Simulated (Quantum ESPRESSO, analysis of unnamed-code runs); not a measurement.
# Cost and accuracy of the highest mode of the displaced atoms of C_Si in Si (Fd-3m) (Quantum ESPRESSO)

How far must the settings be pushed before the highest mode of the displaced atoms of C_Si (0) in Si (Fd-3m) settles, and what does each step cost?

Plane-wave DFT in Quantum ESPRESSO 7.5 at the zone centre of each supercell, on GBRV ultrasoft potentials unless a row says otherwise, each set-up with its own host cell. After a relaxation a few atoms at the defect (those nearest to its light atom or its centre) are displaced by ±0.015 Å, the others held, and the harmonic modes are solved from the forces. Times come from shared hosts of several kinds and count the displaced-atom runs alone. These are calculated values, not measurements.

In the base set-up the atom that carries the highest mode (C) ends with Si at 2.00, Si at 2.00, Si at 2.00 and Si at 2.00 Å as nearest neighbours. The structures are local minima reached from one kind of start; other sites or distortions can lie lower, and none is compared here.

### 1. Size of the cell

Images of the defect overlap, and the zone centre samples the host's bands coarsely; both fade as cells grow, though unevenly, since the sampling depends on the cell's shape. All at LDA, 45 Ry.

```tsv
host atoms (repeat)	highest modes (cm⁻¹)	highest lies on	atoms displaced	wall time × threads	note
32 (9.4 Å)	598, 596, 594	C27, share 0.79	5	7.4 min × 4	
54 (11.5 Å)	554 (3), 378, 366 (2)	C28, share 0.80	5	20 min × 4	
64 (10.8 Å)	589 (3), 390, 365 (2)	C57, share 0.82	5	26 min × 4
```

Over cells of 32 to 64 atoms the highest mode of the displaced atoms lies between 554 and 598 cm⁻¹, ends at 589 and is still moving by 35 cm⁻¹ between the last two steps. It doesn't move in one direction.

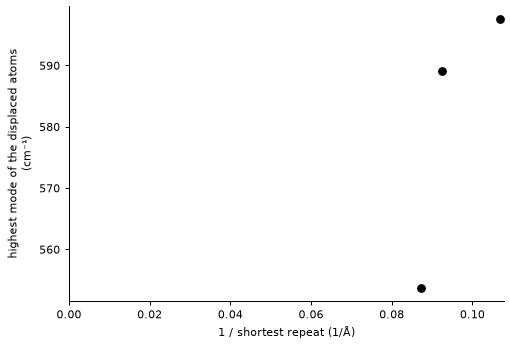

The highest mode of the displaced atoms against the inverse repeat of the cell.

### 2. Plane-wave cutoff

Host cell and all else are run anew at each cutoff; differences of energies settle sooner than total energies. 64 host atoms, LDA.

```tsv
cutoff (Ry), host volume an atom (Å³)	highest modes (cm⁻¹)	highest lies on	atoms displaced	wall time × threads	note
25 (19.69)	589 (3), 390, 365 (2)	C57, share 0.82	5	11 min × 4	
31 (19.69)	590 (3), 390, 365 (2)	C57, share 0.82	5	15 min × 4	
38 (19.69)	589 (3), 390, 365 (2)	C57, share 0.82	5	22 min × 4	
45 (19.69)	589 (3), 390, 365 (2)	C57, share 0.82	5	26 min × 4	
58 (19.69)	589 (3), 390, 364 (2)	C57, share 0.82	5	41 min × 4
```

Against the cutoff it is within about 10 cm⁻¹ of the last value from 25 Ry on. The lowest cutoff compared, 25 Ry, is off by 0 cm⁻¹.

### 3. Functional

Each functional has its own host cell and relaxed structures. 64 host atoms.

```tsv
functional	highest modes (cm⁻¹)	highest lies on	atoms displaced	wall time × threads	note
PBE	558 (3), 373, 359 (2)	C57, share 0.82	5	29 min × 4	
LDA	589 (3), 390, 365 (2)	C57, share 0.82	5	26 min × 4
```

The functionals span 31 cm⁻¹, from PBE (558) to LDA (589).

### 4. Potentials

Other sets of potentials, each at the cutoff given and in its own relaxed host cell, with the same functional (LDA, in another of its fits) and 64 host atoms.

```tsv
potentials (cutoff in Ry; host volume an atom, Å³)	highest modes (cm⁻¹)	highest lies on	atoms displaced	wall time × threads	note
JTH 2.0 LDA (36; 19.70)	590 (3), 390, 365 (2)	C57, share 0.82	5	11 min × 4	
PseudoDojo 0.4.1 SR LDA standard (82; 19.62)	590 (3), 391, 365 (2)	C57, share 0.82	5	29 min × 4	
GBRV 1.5 (45; 19.69)	589 (3), 390, 365 (2)	C57, share 0.82	5	26 min × 4
```

In the highest mode of the displaced atoms the rows differ by up to 1 cm⁻¹. The cutoffs of the other sets were not varied, so one may be too low; that error, in the host cell too, is part of the difference.

### 5. Results

| Quantity | Value |
| --- | --- |
| highest mode of the displaced atoms, largest cell compared (64 atoms, LDA) | 589 cm⁻¹ |
| spread over the cutoffs | 0 cm⁻¹ |
| spread over these functionals | 31 cm⁻¹ |
| spread over the potentials at these cutoffs | 1 cm⁻¹ |

**Reading.** Among the rows shown, the highest mode of the displaced atoms spans, largest first: the cell (size and shape) (44 cm⁻¹), the local or semilocal functional (31 cm⁻¹), the potentials with their cutoffs (1 cm⁻¹) and the cutoff (0 cm⁻¹). Each range rests on a few rows, one of which can set it, so near ranges are not ranked by this. Harmonic modes with the far atoms held; a number in brackets behind a mode counts modes that lie together (within 0.3 cm⁻¹, 1.3 in Quantum ESPRESSO). The modes aren't set against the host's spectrum here; a mode inside it is discrete only because the far atoms are held. 1 more set-up of this series ran and is not shown (cell of 128 atoms): failed, did not pass the tests of state used here, repeated a row, stood alone in its kind, or finished and is held back. With them the ranges can be wider and the order can change.

Wall times in the study that this comes from, which may hold more runs than are used here (Quantum ESPRESSO's pw.x), on shared hosts:

| run | level | formula | atoms | k-mesh | cutoff | hardware | runs | wall time |
| --- | --- | --- | --- | --- | --- | --- | --- | --- |
| cell relaxation | LDA | Si | 2 | 7×7×7 | 421.8 eV to 435.4 eV | 4 MPI ranks of Arm Neoverse V2 | 2 | 2.5 to 3.9 s each |
| relaxation of atoms | LDA | Si63C | 64 | – | 421.8 eV to 1115.7 eV | 4 MPI ranks of Arm Neoverse V2 | 2 | 6.4 to 12 min each |
| SCF | LDA | Si63C | 64 | – | 421.8 eV to 1115.7 eV | 4 MPI ranks of Arm Neoverse V2 | 60 | 28 to 63 s each |
| cell relaxation | LDA | Si | 2 | 7×7×7 | 340.1 eV to 789.1 eV | 4 MPI ranks of Arm Neoverse V1 | 7 | 3.1 to 9.2 s each |
| relaxation of atoms | LDA | Si63C | 64 | – | 340.1 eV to 789.1 eV | 4 MPI ranks of Arm Neoverse V1 | 5 | 4.8 to 23 min each |
| SCF | LDA | Si63C | 64 | – | 340.1 eV to 789.1 eV | 4 MPI ranks of Arm Neoverse V1 | 150 | 20 to 85 s each |
| cell relaxation | PBE | Si | 2 | 7×7×7 | 612.3 eV | 4 MPI ranks of Arm Neoverse V1 | 1 | 7.6 s |
| relaxation of atoms | PBE | Si63C | 64 | – | 612.3 eV | 4 MPI ranks of Arm Neoverse V1 | 1 | 13 min |
| SCF | PBE | Si63C | 64 | – | 612.3 eV | 4 MPI ranks of Arm Neoverse V1 | 30 | 53 to 59 s each |
| relaxation of atoms | LDA | Si53C | 54 | – | 612.3 eV | 4 MPI ranks of Arm Neoverse V1 | 1 | 9.3 min |
| SCF | LDA | Si53C | 54 | – | 612.3 eV | 4 MPI ranks of Arm Neoverse V1 | 30 | 36 to 41 s each |
| relaxation of atoms | LDA | Si31C | 32 | – | 612.3 eV | 4 MPI ranks of Arm Neoverse V1 | 1 | 3.1 min |
| SCF | LDA | Si31C | 32 | – | 612.3 eV | 4 MPI ranks of Arm Neoverse V1 | 30 | 13 to 16 s each |

[Logs are printed without paths, hosts, clocks, repeated set-up lines and the standing remarks that a program may print on its own settings, such as how far it seeks lower states.]

[Hosts, paths, dates, database ids (printed as entryN), source tags and the programs' standing remarks are cut or masked in the printed files.]
